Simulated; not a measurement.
# Molecular dynamics, with input and output: C2H2N2S

System: C2H2N2S.
Method: RKS PBE, rpa/6-31G*.

The geometry comes from this level: PBE0-D4/def2-TZVP.

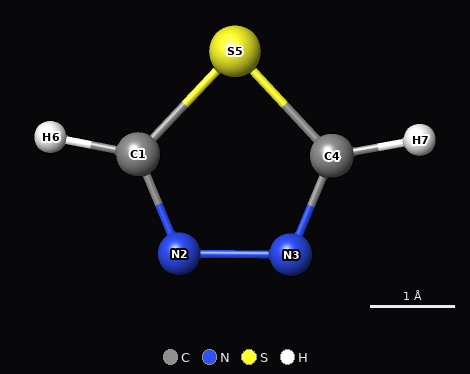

*The input geometry (ball-and-stick view, seen at an oblique angle; atoms are numbered from 1 in the order of the input).*

**What the run reported**

- outcome: refused by the program
- hardware: 4 threads of Arm Neoverse V1, 23 GiB of memory available, shared host

**What went wrong**

The program refused the input: “forces are implemented only for Hartree–Fock and Kohn–Sham states of molecules, for MP2, coupled cluster and FCI on these and for active spaces without a correction or with SC-NEVPT2: ask for no forces”

**Input**
```yaml
crystal:
  periodic: [false, false, false]
  atoms:
    - {symbol: C, position_ang: [-0.441917, 0.686994, 0.847856]}
    - {symbol: N, position_ang: [-1.253550, -0.118183, 0.239831]}
    - {symbol: N, position_ang: [-0.637418, -0.855120, -0.710875]}
    - {symbol: C, position_ang: [0.627135, -0.591667, -0.801713]}
    - {symbol: S, position_ang: [1.175754, 0.605146, 0.292905]}
    - {symbol: H, position_ang: [-0.753862, 1.355046, 1.638116]}
    - {symbol: H, position_ang: [1.283858, -1.082217, -1.506120]}
basis:
  gaussian: {orbitals: "6-31G*"}
hamiltonian: {xc: {name: PBE}}
correlation: {method: rpa}
md: {timestep: 1 fs, n_steps: 20, ensemble: nvt_nose_hoover, temperature: 700, initial_velocities: maxwell_boltzmann, seed: 60}
```

Launch command:
```bash
dft run in.yaml --threads 4 --pin off --events-out ev --progress --plain --max-ram 10444MiB
```

**Log**
```
Error: forces are implemented only for Hartree–Fock and Kohn–Sham states of molecules, for MP2, coupled cluster and FCI on these and for active spaces without a correction or with SC-NEVPT2: ask for no forces
```

Time and hardware: the run behind this (7 atoms in its input) lasted 0.05 s of wall time on 4 threads of Arm Neoverse V1. The machine was shared, so the time is rough. The program was a development build.
